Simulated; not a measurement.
# Ag/SiC/Ti, plane by plane

A film of SiC between Ag and Ti, with empty space beyond the electrodes. The atoms were relaxed with PBE.

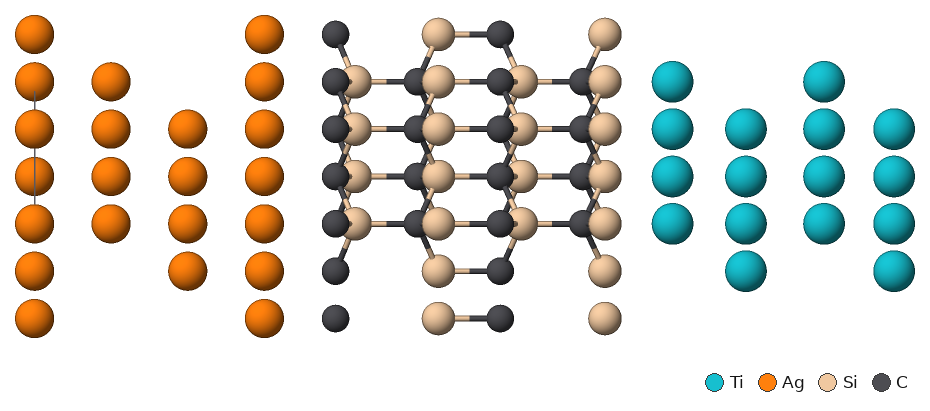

SiC has the wurtzite structure here. Left to right the picture shows four planes of Ag, eight planes that each hold Si or C, and four planes of Ti. From its first to its last plane the SiC film measures 8.35 Å. Next to it the electrodes' nearest planes stand 2.20 Å away on the left and 2.10 Å on the right. To share one net in the plane, the materials are stretched (+) or compressed (−) along the interface: SiC by −5.1 % and Ti by +0.1 %.

| plane | atoms | distance to the next (Å) |
| --- | --- | --- |
| 1 | 1 Ag | 2.37 |
| 2 | 1 Ag | 2.38 |
| 3 | 1 Ag | 2.38 |
| 4 | 1 Ag | 2.20 |
| 5 | 1 C | 0.61 |
| 6 | 1 Si | 1.93 |
| 7 | 1 C | 0.65 |
| 8 | 1 Si | 1.92 |
| 9 | 1 C | 0.65 |
| 10 | 1 Si | 1.91 |
| 11 | 1 C | 0.68 |
| 12 | 1 Si | 2.10 |
| 13 | 1 Ti | 2.27 |
| 14 | 1 Ti | 2.42 |
| 15 | 1 Ti | 2.17 |
| 16 | 1 Ti |  |

Run time: 78 s on 4 threads of Arm Neoverse V1, shared host (relaxation of atoms, PBE, TiSiAgC, 16 atoms, k-mesh 12×12×1, cutoff 420 eV).
